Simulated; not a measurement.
## Geometry relaxation of C$_{2}$H$_{4}$BClS (part 1 of 2)

The run: geometry relaxation of C$_{2}$H$_{4}$BClS. Method and program: UKS PBE0-D4/6-31G*.

It belongs to a series of runs on one base structure; here: end point B relaxed. Figures and captions count atoms from 1; the log counts them from 0 in places.

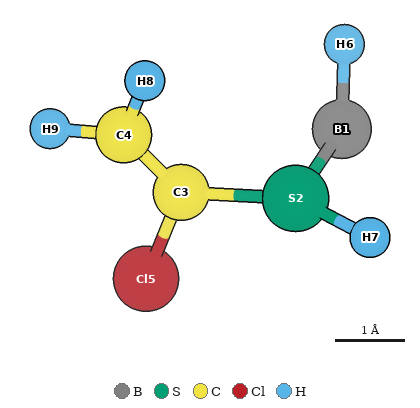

**Figure 1.** The input geometry (ball-and-stick view, seen on its broad side; atoms are numbered from 1 in the order of the input).

**The input**
```yaml
crystal:
  periodic: [false, false, false]
  atoms:
    - { symbol: B, position_ang: [0.0123, -0.0963, -1.8565] }
    - { symbol: S, position_ang: [0.9871, 0.9891, -0.6827] }
    - { symbol: C, position_ang: [0.5155, -0.0111, 0.7239] }
    - { symbol: C, position_ang: [-0.4313, 0.3188, 1.4873] }
    - { symbol: Cl, position_ang: [1.5398, -1.4115, 1.134] }
    - { symbol: H, position_ang: [-1.1705, 0.2329, -2.061] }
    - { symbol: H, position_ang: [1.81294, 1.78087, -1.45439] }
    - { symbol: H, position_ang: [-1.0769, 1.1894, 1.2411] }
    - { symbol: H, position_ang: [-0.7637, -0.2753, 2.3982] }
magnetization:
  spin_polarized: true
basis:
  gaussian: { orbitals: "6-31G*" }
hamiltonian:
  xc: pbe0
  dispersion: d4
relax:
  f_tol: 0.02
  max_steps: 50
```

Launched with:
```bash
dft run input.yaml --threads 2 --pin off --max-ram 3072MiB --backend cpu --events-out ev --progress --plain --runs-dir out
```

**Log**
```
The last accepted step is kept in [file] (removed where the run ends without a failure and the disk answers)
Engine: dft, x86_64-unknown-linux-gnu
Functional definition: PBE0
  parameter a = 0.25
  parameter kappa = 0.804
  parameter beta = 0.06672455060314922
  exchange = (1 - a)*pbe_x(kappa = kappa, mu = beta*pi^2/3) + a*exact_x
  correlation = pbe_c(beta = beta)
995 factors; integrals over basis functions are off by at most 5.2e-4 eV
mean field evaluation 1: about -26147.7537 eV, gradient 3.0e1 eV
mean field evaluation 2: about -26102.3996 eV, gradient 8.4e1 eV
mean field evaluation 4: about -26149.5932 eV, gradient 2.1e1 eV
mean field evaluation 8: about -26153.0834 eV, gradient 7.1e-1 eV
mean field evaluation 16: about -26153.1199 eV, gradient 9.7e-4 eV
mean field evaluation 32: about -26154.1196 eV, gradient 8.4e-5 eV
mean field -26154.11960040 eV, -961.1461674159 hartree, gradient 2.6e-5 eV, S^2 0.996971; 6 other end points of the search recorded, 0 dependent functions left out
the calculation of the forces begins
reference -26154.11962367 eV, -961.1461682709 hartree; 27, 27 occupied and 64, 64 virtual orbitals, 995 factors
relax step   1: F+E_penalty+E_count = -26154.34062075 eV  Δ(F+E_penalty+E_count) = +0.000e0 eV  max|allowed force component| = 5.472e0 eV/Å  Δτ_max = 0.0000 Å  (139 SCF iters, accepted)
these checks for a lower state are left out or cut short: starts, cluster_reference, orbital_swaps, neighbouring_geometries, increment
995 factors; integrals over basis functions are off by at most 5.0e-4 eV
mean field evaluation 64: about -26154.7893 eV, gradient 5.2e-2 eV
mean field -26154.78931193 eV, -961.1707788606 hartree, gradient 1.3e-5 eV, S^2 0.965734; 0 other end points of the search recorded, 0 dependent functions left out
[... from here on the field's lines of each further geometry are left out, up to the last ...]
relax step   2: F+E_penalty+E_count = -26155.01012997 eV  Δ(F+E_penalty+E_count) = -6.695e-1 eV  max|allowed force component| = 1.881e0 eV/Å  Δτ_max = 0.1737 Å  (46 SCF iters, accepted)
relax step   3: F+E_penalty+E_count = -26155.35961635 eV  Δ(F+E_penalty+E_count) = -3.495e-1 eV  max|allowed force component| = 1.704e0 eV/Å  Δτ_max = 0.1950 Å  (48 SCF iters, accepted)
relax step   4: F+E_penalty+E_count = -26155.77837107 eV  Δ(F+E_penalty+E_count) = -4.188e-1 eV  max|allowed force component| = 2.751e0 eV/Å  Δτ_max = 0.1953 Å  (46 SCF iters, accepted)
relax step   5: F+E_penalty+E_count = -26157.27280336 eV  Δ(F+E_penalty+E_count) = -1.494e0 eV  max|allowed force component| = 5.515e0 eV/Å  Δτ_max = 0.1947 Å  (59 SCF iters, accepted)
relax step   6: F+E_penalty+E_count = -26159.08364873 eV  Δ(F+E_penalty+E_count) = -1.811e0 eV  max|allowed force component| = 4.301e0 eV/Å  Δτ_max = 0.1948 Å  (39 SCF iters, accepted)
relax step   7: F+E_penalty+E_count = -26160.08387002 eV  Δ(F+E_penalty+E_count) = -1.000e0 eV  max|allowed force component| = 1.610e0 eV/Å  Δτ_max = 0.1950 Å  (34 SCF iters, accepted)
relax step   8: F+E_penalty+E_count = -26160.68641626 eV  Δ(F+E_penalty+E_count) = -6.025e-1 eV  max|allowed force component| = 8.493e-1 eV/Å  Δτ_max = 0.1947 Å  (33 SCF iters, accepted)
relax step   9: F+E_penalty+E_count = -26160.95766238 eV  Δ(F+E_penalty+E_count) = -2.712e-1 eV  max|allowed force component| = 8.912e-1 eV/Å  Δτ_max = 0.1948 Å  (32 SCF iters, accepted)
relax step  10: F+E_penalty+E_count = -26161.09087697 eV  Δ(F+E_penalty+E_count) = -1.332e-1 eV  max|allowed force component| = 4.849e-1 eV/Å  Δτ_max = 0.1993 Å  (32 SCF iters, accepted)
relax step  11: F+E_penalty+E_count = -26161.18486204 eV  Δ(F+E_penalty+E_count) = -9.399e-2 eV  max|allowed force component| = 6.403e-1 eV/Å  Δτ_max = 0.1933 Å  (31 SCF iters, accepted)
relax step  12: F+E_penalty+E_count = -26161.23276139 eV  Δ(F+E_penalty+E_count) = -4.790e-2 eV  max|allowed force component| = 3.000e-1 eV/Å  Δτ_max = 0.2000 Å  (33 SCF iters, accepted)
relax step  13: F+E_penalty+E_count = -26161.24796150 eV  Δ(F+E_penalty+E_count) = -1.520e-2 eV  max|allowed force component| = 5.321e-1 eV/Å  Δτ_max = 0.1936 Å  (33 SCF iters, accepted)
relax step  14: F+E_penalty+E_count = -26161.27888188 eV  Δ(F+E_penalty+E_count) = -3.092e-2 eV  max|allowed force component| = 4.325e-1 eV/Å  Δτ_max = 0.1596 Å  (32 SCF iters, accepted)
relax step  15: F+E_penalty+E_count = -26161.25421117 eV  Δ(F+E_penalty+E_count) = +2.467e-2 eV  max|allowed force component| = 1.214e0 eV/Å  Δτ_max = 0.1992 Å  (33 SCF iters, rejected (line search))
relax step  16: F+E_penalty+E_count = -26161.31043151 eV  Δ(F+E_penalty+E_count) = -3.155e-2 eV  max|allowed force component| = 1.523e-1 eV/Å  Δτ_max = 0.0963 Å  (32 SCF iters, accepted)
relax step  17: F+E_penalty+E_count = -26161.31331511 eV  Δ(F+E_penalty+E_count) = -2.884e-3 eV  max|allowed force component| = 1.354e-1 eV/Å  Δτ_max = 0.1000 Å  (33 SCF iters, accepted)
relax step  18: F+E_penalty+E_count = -26161.31288842 eV  Δ(F+E_penalty+E_count) = +4.267e-4 eV  max|allowed force component| = 4.768e-1 eV/Å  Δτ_max = 0.0815 Å  (31 SCF iters, rejected (line search))
relax step  19: F+E_penalty+E_count = -26161.31772660 eV  Δ(F+E_penalty+E_count) = -4.411e-3 eV  max|allowed force component| = 5.173e-2 eV/Å  Δτ_max = 0.0389 Å  (33 SCF iters, accepted)
relax step  20: F+E_penalty+E_count = -26161.31872031 eV  Δ(F+E_penalty+E_count) = -9.937e-4 eV  max|allowed force component| = 4.000e-2 eV/Å  Δτ_max = 0.0553 Å  (33 SCF iters, accepted)
relax step  21: F+E_penalty+E_count = -26161.31913623 eV  Δ(F+E_penalty+E_count) = -4.159e-4 eV  max|allowed force component| = 3.517e-2 eV/Å  Δτ_max = 0.0187 Å  (29 SCF iters, accepted)
relax step  22: F+E_penalty+E_count = -26161.31916503 eV  Δ(F+E_penalty+E_count) = -2.881e-5 eV  max|allowed force component| = 2.993e-2 eV/Å  Δτ_max = 0.0102 Å  (28 SCF iters, accepted)
the calculation of the forces begins
reference -26161.12317298 eV, -961.4035439607 hartree; 27, 27 occupied and 64, 64 virtual orbitals, 995 factors
relax step  23: F+E_penalty+E_count = -26161.31924181 eV  Δ(F+E_penalty+E_count) = -7.678e-5 eV  max|allowed force component| = 7.881e-3 eV/Å  Δτ_max = 0.0039 Å  (27 SCF iters, accepted)
995 factors; integrals over basis functions are off by at most 8.4e-4 eV
mean field evaluation 224: about -26158.3314 eV, gradient 2.3e1 eV
```

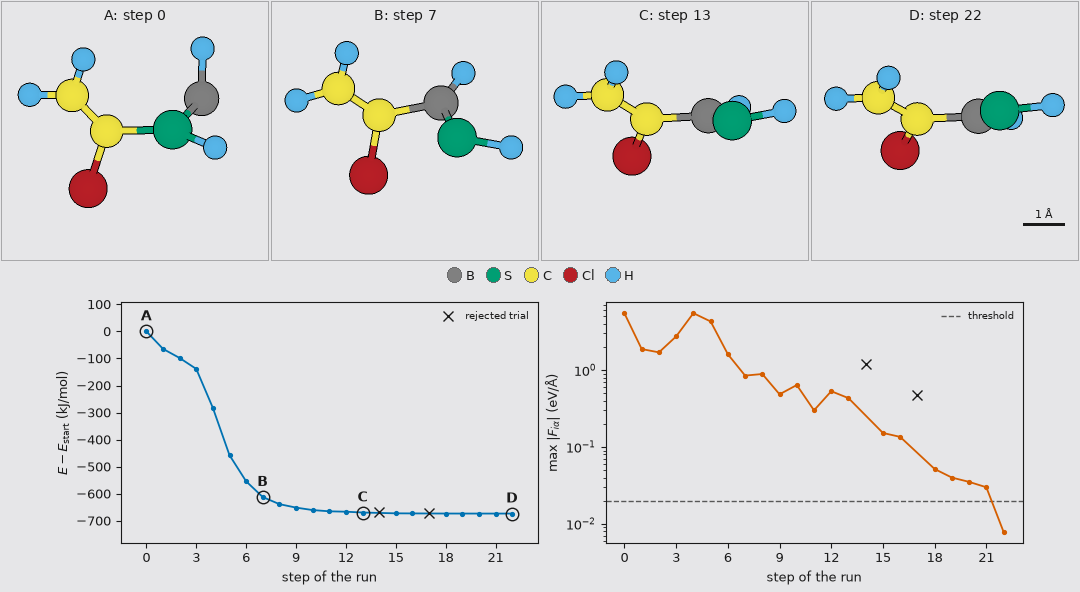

**Figure 2.** Frames of the relaxation (ball-and-stick view, seen at a tilt) above the curves, on which the letters mark them (the first geometry is step 0 here and step 1 in the log).

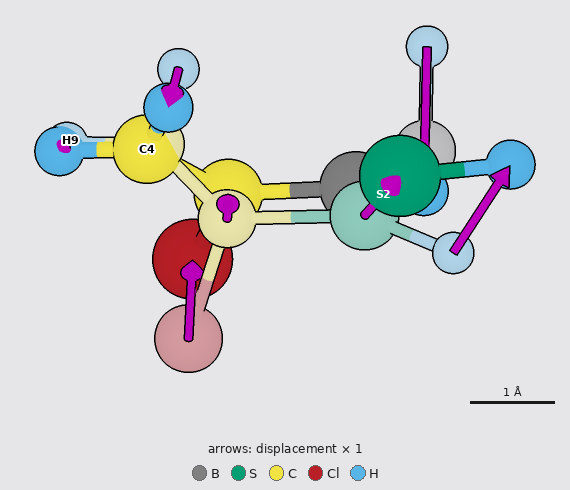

**Figure 3.** Start (faint) and end (solid) with the displacements as pink arrows, at true length (ball-and-stick view, seen at a tilt). The two geometries are laid on each other by the best rigid fit. The energy falls by 673.3 kJ/mol in 22 geometry steps. Largest force component: 5.5 eV/Å at the start, 0.0079 eV/Å at the end. The line search rejected the trial steps at points 14, 17 (counted from 0) and went back. The largest move after the best rigid fit is that of H6, 1.74 Å. By element the largest moves are H 1.74 Å, Cl 1.41 Å, B 1.14 Å, S 1.02 Å, C 0.58 Å. Distances before and after: S2–C3 1.789 → 2.878 Å, B1–C3 2.630 → 1.553 Å, B1–S2 1.872 → 1.788 Å, C3–C4 1.260 → 1.337 Å. New bonds form: B1–C3 (2.63 → 1.55 Å). Bonds break: S2–C3 (1.79 → 2.88 Å). Among the angles that change: B1–S2–H7 107.1° → 98.0°, S2–B1–H6 116.4° → 119.9°, H8–C4–H9 114.6° → 117.6°. (Atoms are counted from 1 in the order of the input.)

```
mean field -26161.12315088 eV, -961.4035431487 hartree, gradient 1.5e-5 eV, S^2 0.000000; 1 other end points of the search recorded, 0 dependent functions left out
the calculation of the forces begins
reference -26161.12317298 eV, -961.4035439607 hartree; 27, 27 occupied and 64, 64 virtual orbitals, 995 factors
Total energy: -26161.31926390 eV, -961.4107501694 hartree
Atom 0 at     0.495156     0.216088    -0.824194 Å, force     0.000426    -0.007881    -0.000109 eV/Å
Atom 1 at     0.933747     1.948164    -0.902334 Å, force     0.003311     0.006558    -0.004171 eV/Å
Atom 2 at     0.063486    -0.384406     0.541760 Å, force    -0.004589     0.002133     0.002151 eV/Å
Atom 3 at    -0.509060     0.292334     1.543174 Å, force     0.004115    -0.007648    -0.003422 eV/Å
Atom 4 at     0.298361    -2.115031     0.709216 Å, force    -0.000002     0.002402    -0.001543 eV/Å
Atom 5 at     0.540355    -0.452714    -1.810342 Å, force     0.000515     0.001220     0.001897 eV/Å
Atom 6 at     1.116247     2.034480    -2.232450 Å, force    -0.002164    -0.000787     0.003777 eV/Å
Atom 7 at    -0.666813     1.363287     1.446478 Å, force    -0.000987     0.001612    -0.000291 eV/Å
Atom 8 at    -0.846239    -0.185330     2.458600 Å, force    -0.000625     0.002392     0.001711 eV/Å
Dipole moment:    -0.092682     0.308076    -0.099097 e Å
```

**Trajectory as extended XYZ (Å, eV, eV/Å), 23 frames, from step=1 to step=23**
```
9
Properties=species:S:1:pos:R:3:forces:R:3 step=1 energy=-26154.34062
B     0.0123   -0.0963   -1.8565   -0.6339   0.7301   0.4101
S     0.9871    0.9891   -0.6827   -0.2113   0.5549  -0.1444
C     0.5155   -0.0111    0.7239    3.2936  -3.8241  -1.6121
C    -0.4313    0.3188    1.4873   -5.4719   1.3125   4.2921
Cl    1.5398   -1.4115    1.1340   -0.2410   0.4353  -0.2504
H    -1.1705    0.2329   -2.0610    0.8935  -0.4949   0.0535
H     1.8129    1.7809   -1.4544    1.1385   1.0020  -1.7927
H    -1.0769    1.1894    1.2411    0.5064  -0.5778   0.1471
H    -0.7637   -0.2753    2.3982    0.7261   0.8620  -1.1033
9
Properties=species:S:1:pos:R:3:forces:R:3 step=2 energy=-26155.01013
B     0.0943   -0.0465   -1.8236   -0.1957   0.5375   0.5129
S     1.0056    1.0827   -0.6605   -0.5158   0.9150  -1.0207
C     0.4029   -0.0910    0.6464    0.5525  -1.8806   0.7774
C    -0.5301    0.2836    1.5082   -0.8730   0.4452   1.6635
Cl    1.4712   -1.4543    1.0192   -0.4308   0.3598  -0.1988
H    -1.0908    0.1203   -2.0614    0.4857  -0.2524   0.1527
H     1.8746    1.8153   -1.5544    0.6014   0.0416  -0.4989
H    -1.1230    1.1911    1.3362    0.1961  -0.3546  -0.1706
H    -0.6795   -0.1843    2.5199    0.1797   0.1886  -1.2175
9
Properties=species:S:1:pos:R:3:forces:R:3 step=3 energy=-26155.35962
B     0.1439    0.0053   -1.7251   -0.1386   0.6806   0.8947
S     1.0122    1.2454   -0.6743    0.4627   0.6687  -1.7043
C     0.3824   -0.0737    0.6323   -1.0103  -0.9069   1.3710
C    -0.5315    0.3222    1.5561    0.2174  -0.8953  -0.0653
Cl    1.3889   -1.4954    0.8891   -0.3413   0.5218  -0.1256
H    -1.0512   -0.0204   -1.9324    0.4493  -0.2171   0.1941
H     1.9904    1.7974   -1.6909   -0.2979  -0.2989   0.4622
H    -1.1862    1.1746    1.3663    0.2965  -0.0203  -0.0547
H    -0.7239   -0.2384    2.5088    0.3623   0.4675  -0.9722
9
Properties=species:S:1:pos:R:3:forces:R:3 step=4 energy=-26155.77837
B     0.1652    0.0498   -1.5976   -0.2915   1.1303   2.3299
S     1.0285    1.3813   -0.7072    1.8889   0.1678  -2.7510
C     0.3256   -0.1000    0.5846   -2.0400  -0.8281   0.5903
C    -0.5853    0.2898    1.5189    0.7984  -0.7135  -0.1553
Cl    1.3446   -1.5024    0.8145   -0.2097   0.3324  -0.1220
H    -1.0218   -0.1273   -1.7716    0.6709  -0.3354  -0.0686
H     2.0766    1.7923   -1.7620   -1.1587  -0.0129   1.0441
H    -1.1784    1.1955    1.3724    0.0688  -0.2516  -0.1281
H    -0.7297   -0.2622    2.4780    0.2729   0.5109  -0.7393
9
Properties=species:S:1:pos:R:3:forces:R:3 step=5 energy=-26157.27280
B     0.1749    0.0618   -1.4036   -0.4911   2.2935   5.5150
S     1.1111    1.4688   -0.7577    3.0120  -0.4397  -3.6421
C     0.2209   -0.1668    0.5166   -2.8267  -0.5559  -0.6810
C    -0.5961    0.2876    1.5119    0.7805  -1.1649  -0.6876
Cl    1.2924   -1.5201    0.7597    0.0023  -0.1515  -0.0089
H    -0.9777   -0.1728   -1.6814    0.9685  -0.7158  -1.0010
H     2.1173    1.8419   -1.8408   -1.8267   0.2634   1.0865
H    -1.2132    1.1692    1.3497   -0.0986  -0.2036  -0.1248
H    -0.7043   -0.2527    2.4754    0.4798   0.6745  -0.4562
```

The PBE0-D4/6-31G* relaxation behind this (9 atoms in its input) took 52 s on 2 threads of Intel Xeon 6975P-C (Granite Rapids), with a peak memory of 0.32 GiB. The host was shared, so the time is rough. The program was a development build.
